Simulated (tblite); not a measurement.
## C$_{6}$H$_{12}$O: saddle-point search

C$_{6}$H$_{12}$O, SMILES CC1(C)CCOC1, computed with GFN2-xTB saddle search (eigenvector following) and harmonic vibrations, gas phase (tblite 0.8.0).

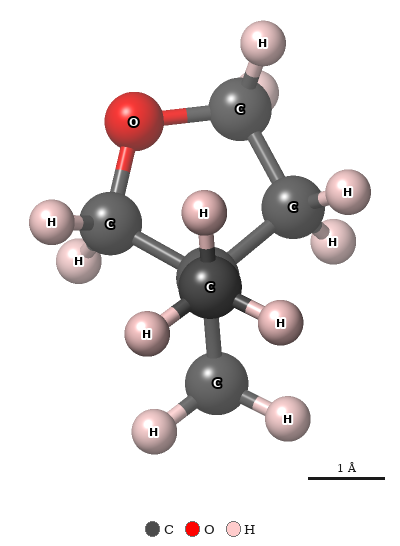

The input geometry (ball-and-stick view, seen at an oblique angle).

## Summary

```csv
quantity,value
outcome,converged
total energy,−627.0090 eV
point group,C1
hardware,"1 CPU thread, shared host"
wall time,4.1 s
peak memory,0.19 GiB
```

## Input file
```
{"job": {"xc": "GFN2-xTB", "basis": "xTB", "kind": "saddle"}, "charge": 0, "multiplicity": 1}
C     -1.312910     0.363587     1.087956
C     -0.352965    -0.174278     0.025246
C     -0.847911    -1.531202    -0.471636
C      1.082619    -0.275551     0.579873
C      1.866069     0.858966    -0.092735
O      0.997392     1.539812    -0.977181
C     -0.208729     0.826213    -1.140302
H     -1.375331    -0.329356     1.925314
H     -2.311210     0.481149     0.670871
H     -0.975590     1.327749     1.459347
H     -0.889138    -2.238554     0.353407
H     -1.844026    -1.440232    -0.899776
H     -0.180382    -1.927322    -1.234165
H      1.523619    -1.239779     0.329578
H      1.091694    -0.169823     1.663076
H      2.232487     1.597595     0.627945
H      2.728646     0.466786    -0.647504
H     -0.209562     0.298880    -2.105647
H     -1.014772     1.565361    -1.153669
```

The first line tells a small driver script what to run in tblite; the rest is the geometry in Å.

Launched with:
```bash
OMP_NUM_THREADS=1 python <driver script> task.json out
```

## What the program printed
```
step      E/eV     max force
  0    -626.95966   0.0791
  1    -626.95694   0.1113
  2    -626.95747   0.2354
  3    -626.95683   0.0625
  4    -626.95827   0.0824
  5    -626.96195   0.0937
  6    -626.96883   0.0509
  7    -626.97960   0.0559
  8    -626.98979   0.0749
  9    -626.99849   0.1047
 10    -627.00361   0.1850
 11    -627.00172   0.0307
 12    -627.00526   0.0269
 13    -627.00832   0.0471
 14    -627.00879   0.0626
 15    -627.00890   0.0445
 16    -627.00896   0.0024
lowest wavenumbers (cm-1): -73.9 173.6 209.2 237.1 303.7 337.1
```

## Trajectory as extended XYZ (Å, eV, eV/Å), 12 frames, from step=0 to step=16
```
19
Properties=species:S:1:pos:R:3:forces:R:3 step=0 energy=-626.95966
C    -1.3129    0.3636    1.0880   -0.0030  -0.0230   0.0000
C    -0.3530   -0.1743    0.0252    0.0020   0.0050   0.0080
C    -0.8479   -1.5312   -0.4716   -0.0150   0.0020  -0.0160
C     1.0826   -0.2756    0.5799    0.0000   0.0060  -0.0020
C     1.8661    0.8590   -0.0927   -0.0030   0.0010  -0.0050
O     0.9974    1.5398   -0.9772   -0.0340   0.0500   0.0510
C    -0.2087    0.8262   -1.1403    0.0100  -0.0110   0.0010
H    -1.3753   -0.3294    1.9253    0.0130   0.0120  -0.0010
H    -2.3112    0.4811    0.6709    0.0100   0.0140   0.0010
H    -0.9756    1.3277    1.4593    0.0130   0.0220  -0.0170
H    -0.8891   -2.2386    0.3534   -0.0190  -0.0140   0.0020
H    -1.8440   -1.4402   -0.8998    0.0010   0.0010   0.0080
H    -0.1804   -1.9273   -1.2342   -0.0150  -0.0120   0.0030
H     1.5236   -1.2398    0.3296   -0.0080  -0.0050   0.0050
H     1.0917   -0.1698    1.6631    0.0010  -0.0090   0.0070
H     2.2325    1.5976    0.6279    0.0270  -0.0190   0.0230
H     2.7286    0.4668   -0.6475   -0.0110   0.0220  -0.0490
H    -0.2096    0.2989   -2.1056    0.0690  -0.0010   0.0090
H    -1.0148    1.5654   -1.1537   -0.0370  -0.0400  -0.0280
19
Properties=species:S:1:pos:R:3:forces:R:3 step=1 energy=-626.95694
C    -1.2941    0.3742    1.0874    0.0060  -0.0030  -0.0010
C    -0.3498   -0.1806    0.0195    0.0020  -0.0040   0.0050
C    -0.8644   -1.5349   -0.4661   -0.0080   0.0020  -0.0040
C     1.0893   -0.2915    0.5608    0.0270   0.0000   0.0040
C     1.8578    0.8762   -0.0718    0.0190   0.0310  -0.0040
O     1.0098    1.5144   -1.0113    0.0230  -0.0050   0.0870
C    -0.2066    0.8114   -1.1523    0.0110   0.0010   0.0000
H    -1.3514   -0.3091    1.9328    0.0100   0.0120   0.0000
H    -2.2960    0.4951    0.6800    0.0080   0.0100   0.0030
H    -0.9459    1.3408    1.4437    0.0100   0.0060  -0.0120
H    -0.9114   -2.2378    0.3627   -0.0120  -0.0030   0.0030
H    -1.8614   -1.4332   -0.8894   -0.0030   0.0020   0.0060
H    -0.2066   -1.9446   -1.2299   -0.0150  -0.0070   0.0050
H     1.5337   -1.2434    0.2685   -0.0080   0.0260  -0.0040
H     1.1069   -0.2294    1.6484    0.0050  -0.0160  -0.0310
H     2.1506    1.6297    0.6729   -0.0140  -0.0700  -0.0470
H     2.7699    0.5280   -0.5800   -0.0970   0.0530   0.0130
H    -0.2197    0.2810   -2.1153    0.0580  -0.0050   0.0070
H    -1.0107    1.5538   -1.1607   -0.0210  -0.0310  -0.0290
19
Properties=species:S:1:pos:R:3:forces:R:3 step=2 energy=-626.95747
C    -1.2761    0.3852    1.0865    0.0120   0.0030  -0.0030
C    -0.3467   -0.1860    0.0139    0.0040  -0.0100   0.0050
C    -0.8793   -1.5382   -0.4590   -0.0040   0.0040   0.0000
C     1.0958   -0.3072    0.5415    0.0620  -0.0050   0.0140
C     1.8474    0.8925   -0.0503    0.0450   0.0710  -0.0220
O     1.0264    1.4845   -1.0479    0.0950  -0.0800   0.1560
C    -0.2036    0.7976   -1.1644    0.0200   0.0180  -0.0040
H    -1.3322   -0.2915    1.9373    0.0090   0.0110   0.0010
H    -2.2803    0.5128    0.6869    0.0100   0.0090   0.0040
H    -0.9158    1.3512    1.4326    0.0090  -0.0010  -0.0100
H    -0.9271   -2.2357    0.3744   -0.0090   0.0010   0.0030
H    -1.8785   -1.4289   -0.8750   -0.0040   0.0040   0.0070
H    -0.2319   -1.9597   -1.2255   -0.0180  -0.0030   0.0090
H     1.5444   -1.2440    0.2041   -0.0200   0.0710   0.0030
H     1.1232   -0.2906    1.6319    0.0090  -0.0170  -0.0790
H     2.0642    1.6599    0.7133   -0.0550  -0.1450  -0.1400
H     2.8046    0.5874   -0.5076   -0.2050   0.0930   0.0690
H    -0.2322    0.2637   -2.1249    0.0490   0.0000   0.0120
H    -1.0022    1.5470   -1.1675   -0.0100  -0.0250  -0.0250
19
Properties=species:S:1:pos:R:3:forces:R:3 step=4 energy=-626.95827
C    -1.2771    0.3833    1.0869    0.0080   0.0040  -0.0010
C    -0.3462   -0.1858    0.0148    0.0020  -0.0050   0.0000
C    -0.8773   -1.5375   -0.4602   -0.0060   0.0000   0.0020
C     1.0959   -0.3056    0.5437    0.0180  -0.0050  -0.0010
C     1.8471    0.8896   -0.0530    0.0090   0.0320  -0.0050
O     1.0306    1.4789   -1.0507    0.0180  -0.0180   0.0700
C    -0.2035    0.7994   -1.1625    0.0100   0.0040  -0.0050
H    -1.3321   -0.2932    1.9377    0.0080   0.0090   0.0020
H    -2.2813    0.5090    0.6868    0.0070   0.0080   0.0040
H    -0.9191    1.3501    1.4328    0.0120   0.0040  -0.0070
H    -0.9284   -2.2355    0.3726   -0.0080   0.0010   0.0040
H    -1.8749   -1.4276   -0.8797   -0.0070   0.0030   0.0060
H    -0.2275   -1.9590   -1.2245   -0.0130  -0.0050   0.0040
H     1.5439   -1.2427    0.2121   -0.0020   0.0200  -0.0150
H     1.1231   -0.2827    1.6323    0.0050  -0.0200  -0.0250
H     2.0640    1.6557    0.7052   -0.0220  -0.0460  -0.0330
H     2.7990    0.5840   -0.5092   -0.0680   0.0420   0.0200
H    -0.2370    0.2679   -2.1238    0.0380  -0.0060   0.0040
H    -0.9992    1.5518   -1.1613   -0.0090  -0.0220  -0.0240
19
Properties=species:S:1:pos:R:3:forces:R:3 step=5 energy=-626.96195
C    -1.2673    0.3889    1.0864    0.0090   0.0050  -0.0010
C    -0.3443   -0.1886    0.0119    0.0020  -0.0050   0.0000
C    -0.8846   -1.5391   -0.4563   -0.0060   0.0010   0.0020
C     1.0996   -0.3139    0.5337    0.0220  -0.0060   0.0000
C     1.8401    0.8974   -0.0419    0.0120   0.0380  -0.0080
O     1.0431    1.4577   -1.0720    0.0300  -0.0360   0.0730
C    -0.2010    0.7926   -1.1687    0.0120   0.0070  -0.0080
H    -1.3224   -0.2847    1.9395    0.0080   0.0090   0.0020
H    -2.2725    0.5188    0.6901    0.0080   0.0080   0.0040
H    -0.9028    1.3548    1.4279    0.0120   0.0020  -0.0060
H    -0.9356   -2.2341    0.3791   -0.0070   0.0010   0.0040
H    -1.8835   -1.4253   -0.8716   -0.0070   0.0030   0.0070
H    -0.2405   -1.9665   -1.2221   -0.0140  -0.0050   0.0040
H     1.5501   -1.2413    0.1782   -0.0040   0.0260  -0.0160
H     1.1325   -0.3144    1.6225    0.0060  -0.0210  -0.0300
H     2.0127    1.6700    0.7225   -0.0340  -0.0520  -0.0450
H     2.8133    0.6165   -0.4675   -0.0740   0.0470   0.0330
H    -0.2455    0.2603   -2.1287    0.0290  -0.0040   0.0040
H    -0.9914    1.5512   -1.1630   -0.0030  -0.0180  -0.0190
19
Properties=species:S:1:pos:R:3:forces:R:3 step=7 energy=-626.97960
C    -1.2385    0.4063    1.0853    0.0110   0.0050  -0.0030
C    -0.3402   -0.1977    0.0043    0.0000  -0.0070  -0.0010
C    -0.9086   -1.5428   -0.4443   -0.0040   0.0020   0.0020
C     1.1086   -0.3357    0.5061    0.0310  -0.0100   0.0030
C     1.8164    0.9205   -0.0098    0.0060  -0.0140   0.0290
O     1.0447    1.4512   -1.0710   -0.0070   0.0110  -0.0030
C    -0.1908    0.7719   -1.1848   -0.0010  -0.0070  -0.0060
H    -1.2938   -0.2576    1.9459    0.0100   0.0090   0.0000
H    -2.2467    0.5500    0.7012    0.0100   0.0080   0.0030
H    -0.8530    1.3692    1.4122    0.0100  -0.0020  -0.0080
H    -0.9584   -2.2299    0.3976   -0.0060   0.0030   0.0040
H    -1.9115   -1.4163   -0.8460   -0.0040   0.0030   0.0070
H    -0.2830   -1.9873   -1.2158   -0.0150  -0.0030   0.0070
H     1.5680   -1.2322    0.0860   -0.0130   0.0460  -0.0050
H     1.1564   -0.4011    1.5928    0.0080  -0.0190  -0.0520
H     1.9081    1.6848    0.7755   -0.0260  -0.0300  -0.0080
H     2.8207    0.7010   -0.3917   -0.0330   0.0260   0.0340
H    -0.2059    0.2276   -2.1391    0.0150  -0.0030   0.0090
H    -0.9926    1.5182   -1.2044    0.0070  -0.0190  -0.0140
19
Properties=species:S:1:pos:R:3:forces:R:3 step=8 energy=-626.98979
C    -1.2203    0.4169    1.0842    0.0100   0.0050  -0.0040
C    -0.3380   -0.2032   -0.0008    0.0000  -0.0070   0.0000
C    -0.9232   -1.5448   -0.4370   -0.0020   0.0030   0.0010
C     1.1137   -0.3479    0.4885    0.0350  -0.0070   0.0060
C     1.8012    0.9335    0.0104    0.0120  -0.0010   0.0210
O     1.0410    1.4551   -1.0650   -0.0010  -0.0070   0.0210
C    -0.1848    0.7592   -1.1946    0.0040   0.0000  -0.0090
H    -1.2736   -0.2403    1.9501    0.0090   0.0090   0.0000
H    -2.2305    0.5676    0.7085    0.0100   0.0070   0.0030
H    -0.8226    1.3783    1.4006    0.0070  -0.0030  -0.0080
H    -0.9736   -2.2262    0.4094   -0.0050   0.0030   0.0040
H    -1.9279   -1.4102   -0.8317   -0.0030   0.0030   0.0070
H    -0.3084   -2.0007   -1.2105   -0.0140  -0.0020   0.0080
H     1.5782   -1.2237    0.0312   -0.0140   0.0510  -0.0010
H     1.1707   -0.4518    1.5717    0.0080  -0.0170  -0.0540
H     1.8494    1.6882    0.8103   -0.0260  -0.0470  -0.0340
H     2.8216    0.7490   -0.3480   -0.0570   0.0290   0.0390
H    -0.1767    0.2069   -2.1445    0.0140   0.0010   0.0130
H    -0.9962    1.4943   -1.2329    0.0120  -0.0190  -0.0130
19
Properties=species:S:1:pos:R:3:forces:R:3 step=10 energy=-627.00361
C    -1.1860    0.4336    1.0811    0.0040   0.0000  -0.0010
C    -0.3316   -0.2132   -0.0104    0.0020  -0.0090   0.0040
C    -0.9461   -1.5483   -0.4234   -0.0010   0.0030   0.0010
C     1.1247   -0.3694    0.4573    0.0370  -0.0060   0.0180
C     1.7709    0.9527    0.0461    0.0500   0.0600  -0.0300
O     1.0628    1.4186   -1.0930    0.1200  -0.0150   0.1400
C    -0.1734    0.7381   -1.2123    0.0100  -0.0120   0.0100
H    -1.2353   -0.2120    1.9557    0.0050   0.0050   0.0010
H    -2.1994    0.5968    0.7197    0.0050   0.0040   0.0020
H    -0.7689    1.3922    1.3797    0.0020  -0.0010  -0.0030
H    -0.9962   -2.2191    0.4316   -0.0030   0.0030   0.0020
H    -1.9543   -1.3999   -0.8041    0.0000   0.0020   0.0040
H    -0.3518   -2.0243   -1.2006   -0.0090   0.0000   0.0070
H     1.5979   -1.2017   -0.0680   -0.0130   0.0470   0.0090
H     1.2008   -0.5429    1.5297    0.0020  -0.0080  -0.0390
H     1.7041    1.7011    0.8568   -0.0200  -0.1110  -0.1380
H     2.8280    0.8406   -0.2324   -0.1620   0.0430   0.0460
H    -0.1669    0.1804   -2.1564   -0.0020  -0.0260  -0.0330
H    -0.9794    1.4768   -1.2569   -0.0270   0.0210   0.0000
19
Properties=species:S:1:pos:R:3:forces:R:3 step=11 energy=-627.00172
C    -1.1955    0.4299    1.0817    0.0050   0.0030  -0.0010
C    -0.3335   -0.2104   -0.0075    0.0010  -0.0030  -0.0010
C    -0.9403   -1.5472   -0.4260   -0.0040   0.0000   0.0020
C     1.1218   -0.3636    0.4653    0.0080  -0.0050  -0.0020
C     1.7787    0.9477    0.0365    0.0010   0.0060   0.0050
O     1.0512    1.4384   -1.0751    0.0090  -0.0030   0.0100
C    -0.1758    0.7433   -1.2075    0.0020  -0.0040  -0.0020
H    -1.2502   -0.2205    1.9525    0.0080   0.0060   0.0010
H    -2.2067    0.5940    0.7145    0.0050   0.0030   0.0030
H    -0.7812    1.3872    1.3880    0.0070   0.0020  -0.0050
H    -0.9875   -2.2214    0.4264   -0.0050   0.0020   0.0030
H    -1.9486   -1.4031   -0.8077   -0.0030   0.0020   0.0040
H    -0.3422   -2.0170   -1.2040   -0.0080  -0.0030   0.0030
H     1.5924   -1.2065   -0.0424    0.0000   0.0120  -0.0110
H     1.1933   -0.5191    1.5401    0.0050  -0.0140  -0.0140
H     1.7494    1.6923    0.8455   -0.0200  -0.0120  -0.0060
H     2.8213    0.8159   -0.2704   -0.0160   0.0170   0.0200
H    -0.1581    0.1845   -2.1526    0.0060  -0.0050  -0.0020
H    -0.9885    1.4755   -1.2576    0.0000  -0.0040  -0.0060
19
Properties=species:S:1:pos:R:3:forces:R:3 step=13 energy=-627.00832
C    -1.1703    0.4425    1.0795    0.0030   0.0000   0.0000
C    -0.3292   -0.2178   -0.0145    0.0010  -0.0040   0.0010
C    -0.9589   -1.5487   -0.4160    0.0010   0.0010   0.0000
C     1.1296   -0.3791    0.4420    0.0190  -0.0040   0.0060
C     1.7564    0.9612    0.0632    0.0130   0.0050   0.0070
O     1.0539    1.4346   -1.0723    0.0110  -0.0020   0.0210
C    -0.1663    0.7279   -1.2196    0.0020  -0.0010  -0.0020
H    -1.2153   -0.1956    1.9599    0.0050   0.0040  -0.0020
H    -2.1858    0.6085    0.7255    0.0030   0.0010   0.0020
H    -0.7461    1.4013    1.3667   -0.0010  -0.0020  -0.0030
H    -1.0100   -2.2137    0.4434   -0.0020   0.0020   0.0010
H    -1.9680   -1.3924   -0.7907   -0.0010   0.0010   0.0010
H    -0.3747   -2.0357   -1.1940   -0.0050   0.0000   0.0040
H     1.6062   -1.1885   -0.1141   -0.0090   0.0250   0.0100
H     1.2152   -0.5852    1.5074    0.0020  -0.0010  -0.0270
H     1.6607    1.6896    0.8834   -0.0030  -0.0310  -0.0330
H     2.8155    0.8788   -0.2018   -0.0430   0.0090   0.0170
H    -0.1270    0.1615   -2.1595    0.0020  -0.0010   0.0010
H    -0.9859    1.4509   -1.2884    0.0020  -0.0030  -0.0020
19
Properties=species:S:1:pos:R:3:forces:R:3 step=14 energy=-627.00879
C    -1.1607    0.4456    1.0786   -0.0010  -0.0020   0.0030
C    -0.3266   -0.2206   -0.0171    0.0010  -0.0040   0.0020
C    -0.9646   -1.5489   -0.4130    0.0010   0.0000   0.0000
C     1.1334   -0.3848    0.4342    0.0110  -0.0020   0.0070
C     1.7480    0.9643    0.0721    0.0210   0.0230  -0.0110
O     1.0669    1.4173   -1.0852    0.0270  -0.0060   0.0510
C    -0.1625    0.7236   -1.2239    0.0060   0.0000   0.0000
H    -1.1963   -0.1858    1.9644    0.0010   0.0030  -0.0050
H    -2.1794    0.6060    0.7314    0.0010   0.0000   0.0020
H    -0.7378    1.4080    1.3554   -0.0030  -0.0030   0.0000
H    -1.0211   -2.2092    0.4498    0.0000   0.0020  -0.0010
H    -1.9726   -1.3871   -0.7887    0.0000   0.0000   0.0000
H    -0.3839   -2.0440   -1.1883   -0.0020   0.0010   0.0020
H     1.6122   -1.1808   -0.1388   -0.0050   0.0140   0.0080
H     1.2243   -0.6086    1.4951   -0.0010   0.0010  -0.0110
H     1.6151    1.6909    0.8898    0.0050  -0.0360  -0.0510
H     2.8152    0.9032   -0.1643   -0.0560   0.0070   0.0100
H    -0.1329    0.1578   -2.1639    0.0000  -0.0040  -0.0060
H    -0.9766    1.4530   -1.2876   -0.0050   0.0050   0.0000
19
Properties=species:S:1:pos:R:3:forces:R:3 step=16 energy=-627.00896
C    -1.1621    0.4442    1.0789    0.0000   0.0000   0.0000
C    -0.3262   -0.2202   -0.0166    0.0000   0.0000   0.0000
C    -0.9632   -1.5486   -0.4137    0.0000   0.0000   0.0000
C     1.1334   -0.3841    0.4362    0.0000   0.0000   0.0000
C     1.7492    0.9630    0.0696    0.0000   0.0000   0.0000
O     1.0716    1.4117   -1.0894   -0.0020  -0.0010   0.0010
C    -0.1624    0.7248   -1.2232    0.0010   0.0010  -0.0010
H    -1.1978   -0.1880    1.9639    0.0000   0.0000   0.0000
H    -2.1806    0.6039    0.7312    0.0000   0.0000   0.0000
H    -0.7407    1.4068    1.3573    0.0000   0.0000   0.0000
H    -1.0201   -2.2092    0.4487    0.0000   0.0000   0.0000
H    -1.9710   -1.3872   -0.7902    0.0000   0.0000   0.0000
H    -0.3816   -2.0430   -1.1887    0.0000   0.0000   0.0000
H     1.6120   -1.1817   -0.1336    0.0000   0.0000   0.0000
H     1.2233   -0.6044    1.4976    0.0000   0.0000   0.0000
H     1.6147    1.6917    0.8826    0.0000   0.0000   0.0000
H     2.8150    0.9011   -0.1644    0.0000   0.0000   0.0000
H    -0.1401    0.1606   -2.1645    0.0000   0.0010   0.0010
H    -0.9734    1.4586   -1.2817    0.0010  -0.0010   0.0000
```

Hardware used: one thread of Arm Neoverse V2. The machine was shared with other jobs.
